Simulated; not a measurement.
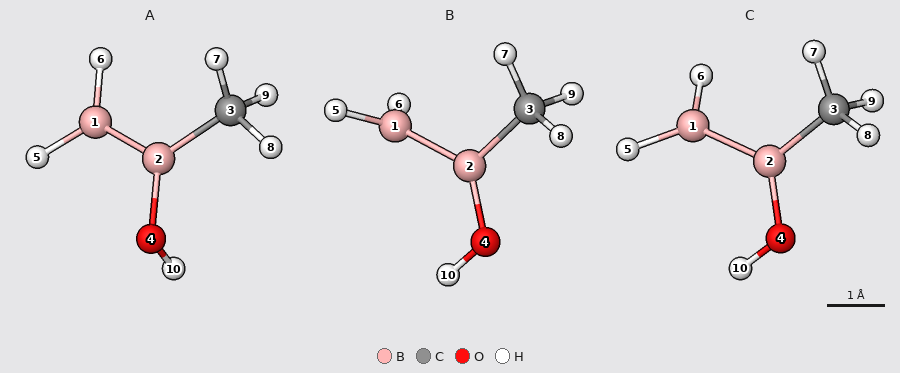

3 geometries from one relaxation of CH₆B₂O (coarse preliminary run), in shuffled order. The picture is a ball-and-stick view, seen at a tilt.

The start comes from a force field.

The calculation used RKS PBE-D4/def2-SVP. Set-up: force threshold 0.03 eV/Å; at most 200 steps.

Order the frames from highest to lowest energy.

Answer. A, C, B. They are steps 0, 6, 13, at +37.9 kcal/mol, +2.62 kcal/mol relative to the last. H5 moves most after the best rigid fit: 1.21 Å. Largest moves by element: H 1.21 Å, O 0.78 Å, B 0.27 Å, C 0.13 Å. Some distances before and after: B2–O4 1.508 → 1.376 Å, B1–B2 1.591 → 1.689 Å, C3–H8 1.161 → 1.110 Å, C3–H7 1.071 → 1.109 Å. Bond angles that change, for instance: B2–O4–H10 103.7° → 112.9°, B1–B2–O4 121.3° → 128.0°, C3–B2–O4 119.4° → 115.6°. Among other motions, groups turn about B2–O4 by about 85°, B1–B2 by about 85°, B2–C3 by about 25°. Over 13 geometry steps the energy falls by 37.9 kcal/mol. The largest force component goes from 3.8 to 0.015 eV/Å.

A run of the calculation behind this (10 atoms in its input) needed 19 s of wall time on 2 threads of Arm Neoverse V1. Command: `dft run in.yaml --threads 2 --pin off --events-out ev --progress --plain --max-ram 4352MiB`. The host was shared with other jobs. The program was a development build.
